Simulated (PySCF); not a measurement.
```xyz
15

O    -3.0751   -0.1892   -0.2058
C    -1.9180   -0.8622   -0.3018
C    -0.6360   -0.3628   -0.1184
C     0.4920   -1.2223   -0.2575
C     1.7723   -0.7655   -0.0849
C     2.0210    0.5679    0.2352
C     0.9522    1.4454    0.3816
C    -0.3259    0.9859    0.2093
F    -1.3569    1.8720    0.3602
H    -2.9142    0.7390    0.0189
H    -2.0643   -1.9015   -0.5521
H     0.3069   -2.2561   -0.5054
H     2.6017   -1.4474   -0.1987
H     3.0305    0.9210    0.3692
H     1.1096    2.4839    0.6285
```

Geometry: GFN2-xTB.

Level of theory: UKS B3LYP, pcH-1 on C F H O, non-relativistic, mean-field spin-orbit, GIAO in PySCF.

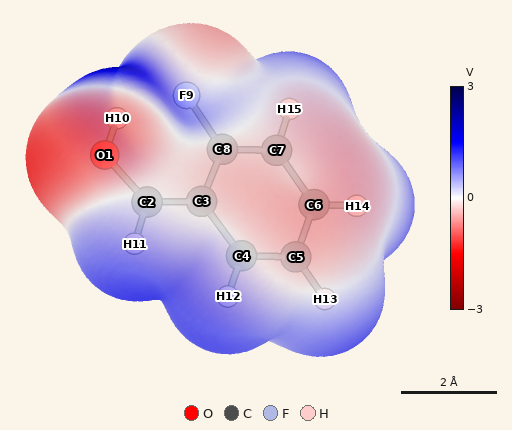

C7H6FO (doublet). The molecular electrostatic potential painted on the density surface at 0.002 e/bohr³, seen at a tilt; red is negative and blue positive.

> Describe the electrostatic potential map.

The most negative region (about −1.2 V) lies over O1, the most positive (about +2.0 V) over H10. O1 is a likely acceptor of a hydrogen bond.

Timing: the PySCF run behind this (15 atoms in its input) needed 66 s (wall time) on one thread of Arm Neoverse V2, with a peak memory of 0.97 GiB. The host was shared with other jobs, which can slow a run.
